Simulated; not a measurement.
# Calculations on BH₂OClF₂

Part 1: Relaxation

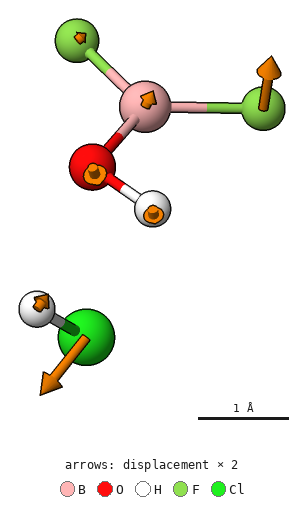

A relaxation of BH₂OClF₂. The starting structure is drawn; orange arrows show the displacements, 2 times their true length. The two geometries are superimposed by the best rigid fit.

Style: ball-and-stick. Shown from a free direction.

The run was meant to prepare an end point of a later path (reaction) calculation, from a guessed geometry; whether the relaxed structure still is that end point isn't judged here.

All numbers below come from RKS PBE-D4/def2-SVP. Set-up: no spin polarisation; force threshold 0.03 eV/Å; at most 50 steps.

What happened in the run?

After 6 accepted moves (8 points after the start) the energy has fallen by 4.89 kJ/mol. Largest force component: 0.7 eV/Å at the start, 0.016 eV/Å at the end. The line search rejected the trial steps at points 5, 7 of the run, counted from 0. The atom that moves furthest after the best rigid fit is the Cl atom (0.43 Å). Largest moves by element: Cl 0.43 Å, F 0.37 Å, O 0.20 Å, H 0.14 Å, B 0.11 Å. Some distances before and after: Cl–H 1.338 → 1.307 Å, B–O 1.387 → 1.368 Å.

Limits of the set-up: the start holds two separate molecules, 2.2 Å apart at their closest, whose relative position is a soft coordinate.

Part 2: Relaxation

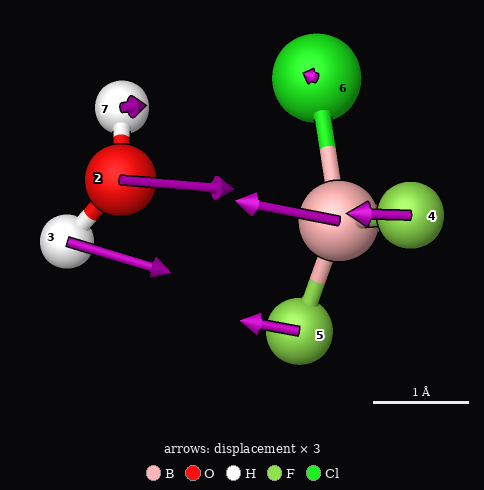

A relaxation of BH2OClF2. The starting structure is drawn; purple arrows show the displacements, 3 times their true length. The two geometries are superimposed by the best rigid fit.

A ball-and-stick model, seen at a tilt.

The run was meant to prepare an end point of a later path (reaction) calculation, from a guessed geometry; whether the relaxed structure still is that end point isn't judged here.

All numbers below come from an electronic-structure code, RKS PBE-D4/def2-SVP.

The input:
```yaml
crystal:
  periodic: [false, false, false]
  atoms:
    - { symbol: B, position_ang: [0.052603, 0.501819, -0.397815] }
    - { symbol: O, position_ang: [-0.010971, -0.16237, 2.113851] }
    - { symbol: H, position_ang: [-0.958329, -0.370982, 2.229858] }
    - { symbol: F, position_ang: [1.169424, -0.116362, -0.724365] }
    - { symbol: F, position_ang: [-1.127835, -0.05732, -0.613796] }
    - { symbol: Cl, position_ang: [0.113144, 2.265901, 0.08074] }
    - { symbol: H, position_ang: [0.002164, 0.824014, 2.206028] }
basis:
  gaussian: { orbitals: def2-SVP }
hamiltonian:
  xc: pbe
  dispersion: d4
relax:
  f_tol: 0.03
  max_steps: 50
```

Run as
```bash
dft run input.yaml --threads 2 --pin off --max-ram 3072MiB --backend cpu --events-out ev --progress --plain --runs-dir out
```

Describe the change and its energy.

The atom that moves furthest after the best rigid fit is O2 (0.46 Å). By element the largest moves are O 0.46 Å, B 0.41 Å, H 0.39 Å, F 0.24 Å, Cl 0.06 Å. Some distances before and after: B1–O2 2.599 → 1.739 Å, B1–F5 1.324 → 1.363 Å, B1–F4 1.318 → 1.346 Å, B1–Cl6 1.829 → 1.847 Å. Among the angles between lasting bonds that change: F4–B1–F5 121.1° → 116.9°, H3–O2–H7 102.4° → 106.1°, F4–B1–Cl6 119.3° → 115.6°. The energy falls by 7.66 kcal/mol in 8 geometry steps. Largest force component: 0.87 eV/Å at the start, 0.022 eV/Å at the end. Cost: 12 s on 2 threads of Arm Neoverse V2 (shared host), peak memory 0.14 GiB.

Limits of the set-up: the start holds two separate molecules, 2.6 Å apart at their closest, whose relative position is a soft coordinate.

Part 3: Path

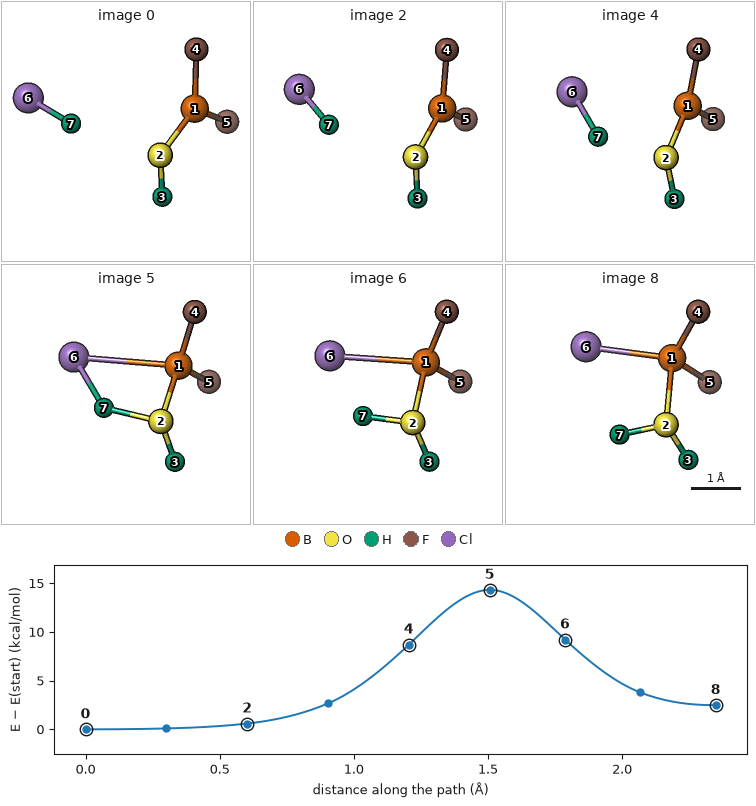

A nudged-elastic-band calculation for BH$_{2}$OClF$_{2}$. Images are numbered from 0 (start) to 8 (end). Style: ball-and-stick. Shown face on.

These are results of an electronic-structure code, RKS PBE-D4/def2-SVP, not measurements. Settings: 7 movable images; climbing image; force threshold 0.03 eV/Å; iteration limit 60; starting path through a guess of the saddle point.

### What happens along the path, and what is the barrier?

Breaking: Cl6–H7 (1.31 → 1.53 at the top → 2.42 Å). Forming: B1–Cl6 (3.48 → 2.22 at the top → 1.85 Å), O2–H7 (1.99 → 1.27 at the top → 0.98 Å). Forward barrier 14.3 kcal/mol, backward barrier 11.8 kcal/mol, with image 5 at the top; the reaction energy is +2.5 kcal/mol. The band is converged.

The run took 85 s on 2 threads of Arm Neoverse V2, on a shared host, peak memory 0.11 GiB.
